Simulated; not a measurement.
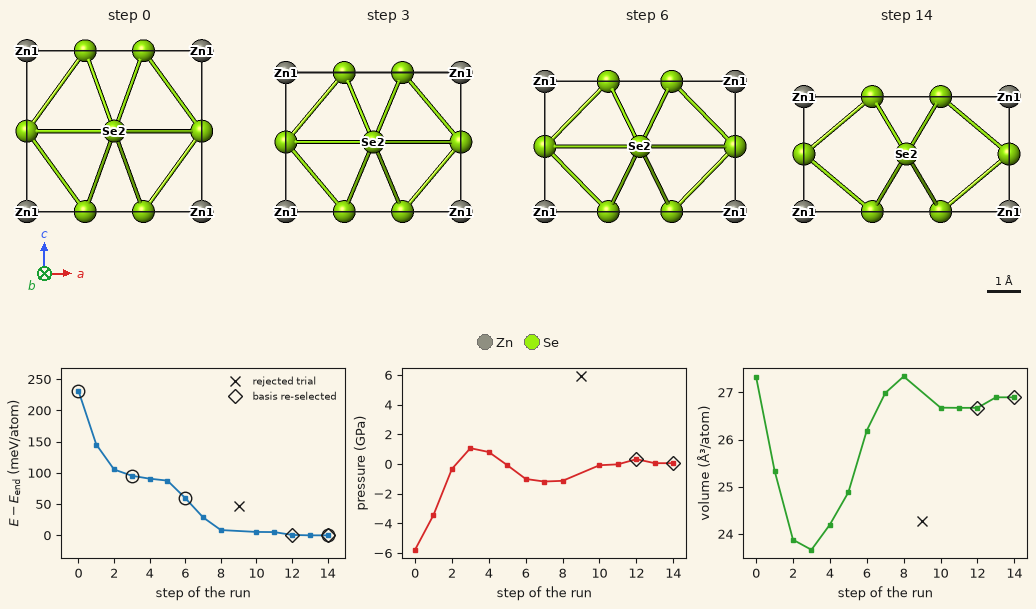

Frames of a relaxation of solid ZnSe₅ (a generated structure, set up in P6/mmm) (coarse preliminary run), marked on the history of the run. The picture is a ball-and-stick view of the cell of the calculation, seen along the b axis.

All numbers below come from DFT PBE, scalar-relativistic, plane waves, PAW. (plane-wave cutoff 420 eV; k-point mesh 3 × 3 × 4; occupations gaussian; smearing width 0.1 eV; no spin polarisation; cell and atoms relaxed; force threshold 0.04 eV/Å; at most 70 steps)

Question: Describe the path.

Answer: The atoms keep their places relative to the cell (all moves are under 0.005 Å). The volume changes by −1.6 %, with a = b 6.194 → 7.268 Å (+17.3 %), c 4.935 → 3.527 Å (−28.5 %). Among the contacts that change: Se–Se 3.097 → 3.634 Å, Se–Se 3.047 → 2.741 Å. The space group stays P6/mmm (No. 191). The energy falls by 231 meV per atom in 11 accepted moves (14 points after the start). All forces vanish by symmetry, so only the cell relaxes. Pressure: −5.77 GPa at the start and 0.06 GPa at the end. The line search rejected the trial step at point 9 of the run, counted from 0. The SCF was repeated twice at an unchanged geometry on a basis and grid sized afresh for the cell, which shifted the energy by 4.6 meV per atom at most. Cost: 2.2 min on 1 thread of Intel(R) Xeon(R) Platinum 8259CL CPU @ 2.50GHz (Skylake/Cascade Lake), on a shared host, peak memory 0.53 GiB. Energy changes below include the shifts from bases selected anew. From step 0 to 3: volume −13.4 %, energy −136 meV per atom. From step 3 to 6: volume +10.7 %, energy −35.7 meV per atom. From step 6 to 14: volume +2.7 %, energy −59.7 meV per atom.

| step | E − E(0), meV/atom | pressure, GPa | volume, Å³/atom | note |
| --- | --- | --- | --- | --- |
| 0 | 0.00 | -5.77 | 27.328 |  |
| 1 | -85.89 | -3.43 | 25.343 |  |
| 2 | -125.87 | -0.33 | 23.877 |  |
| 3 | -135.94 | 1.07 | 23.664 |  |
| 4 | -140.62 | 0.81 | 24.199 |  |
| 5 | -143.74 | -0.07 | 24.881 |  |
| 6 | -171.67 | -1.00 | 26.192 |  |
| 7 | -202.53 | -1.17 | 26.987 |  |
| 8 | -222.89 | -1.13 | 27.340 |  |
| 9 | -184.58 | 5.90 | 24.273 | rejected |
| 10 | -225.91 | -0.08 | 26.677 |  |
| 11 | -226.13 | -0.02 | 26.673 |  |
| 12 | -230.69 | 0.33 | 26.673 | same geometry, new basis |
| 13 | -231.35 | 0.06 | 26.897 |  |
| 14 | -231.37 | 0.06 | 26.897 | same geometry, new basis |
